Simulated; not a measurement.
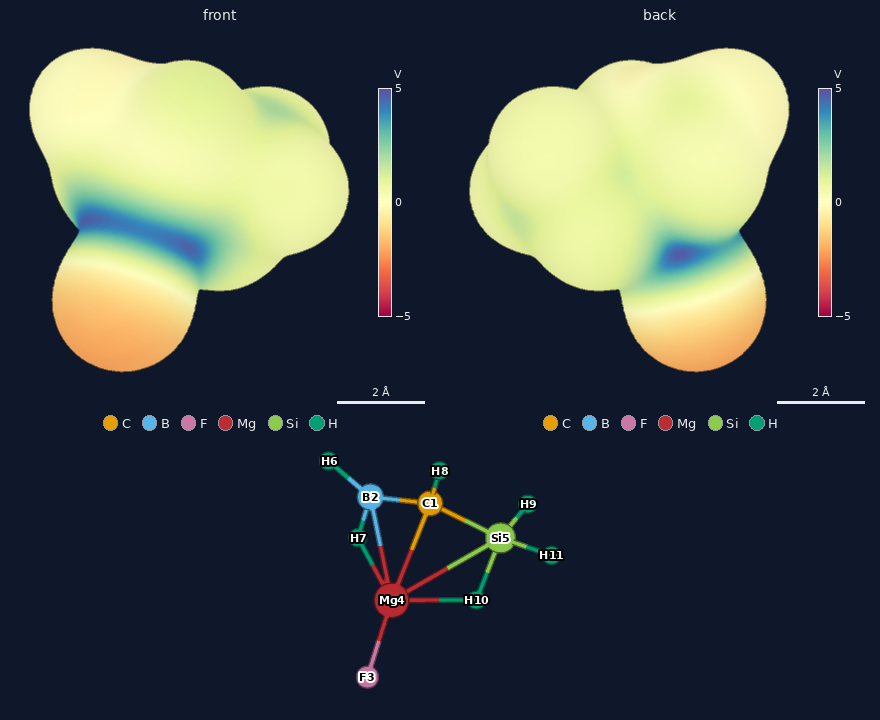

Figure 1: CH6BFMgSi. The electrostatic potential painted on the density surface at 0.002 e/bohr³, seen from the front and from behind; the colour scale runs from red (negative) to blue (positive). The bare structure is drawn below in the same view.

Geometry: r2SCAN-D4/def2-SVP.

These are results of isolated molecule in a Gaussian basis; Kohn-Sham density functional theory, functional PBE0, not measurements.

Input file:

```
crystal:
  periodic: [false, false, false]
  atoms:
    - {symbol: C, position_ang: [0.221985, 0.634443, 0.470514]}
    - {symbol: B, position_ang: [-0.150855, 1.463409, 1.644943]}
    - {symbol: F, position_ang: [0.585204, -2.045581, 3.368165]}
    - {symbol: Mg, position_ang: [0.173281, -0.778958, 2.209888]}
    - {symbol: Si, position_ang: [-0.972115, -0.564176, -0.296274]}
    - {symbol: H, position_ang: [0.350715, 2.505025, 1.989763]}
    - {symbol: H, position_ang: [-0.959137, 0.968358, 2.469701]}
    - {symbol: H, position_ang: [1.002447, 1.017528, -0.202888]}
    - {symbol: H, position_ang: [-2.209023, 0.002185, -0.908615]}
    - {symbol: H, position_ang: [-1.463053, -1.395760, 0.900753]}
    - {symbol: H, position_ang: [-0.362946, -1.548413, -1.237110]}
basis:
  gaussian:
    orbitals: def2-TZVPD
hamiltonian:
  xc: pbe0
output: {forces: true, orbitals: {seedname: orbitals}}
```

Command:

```sh
dft run input.yaml --threads 2 --pin off --max-ram 4350MiB --events-out events.jsonl --progress --plain --runs-dir runs
```

Where is the surface potential most negative and most positive?

The most negative region (about −2.1 V, or −48 kcal/mol for a unit charge) lies over F3, the most positive (about +4.5 V, or +104 kcal/mol for a unit charge) over Mg4.

Run time: the run behind this (11 atoms in its input) took 10 s (wall time) on 2 threads of Arm Neoverse V1. The host was shared, so the time is rough. The program was a development build.
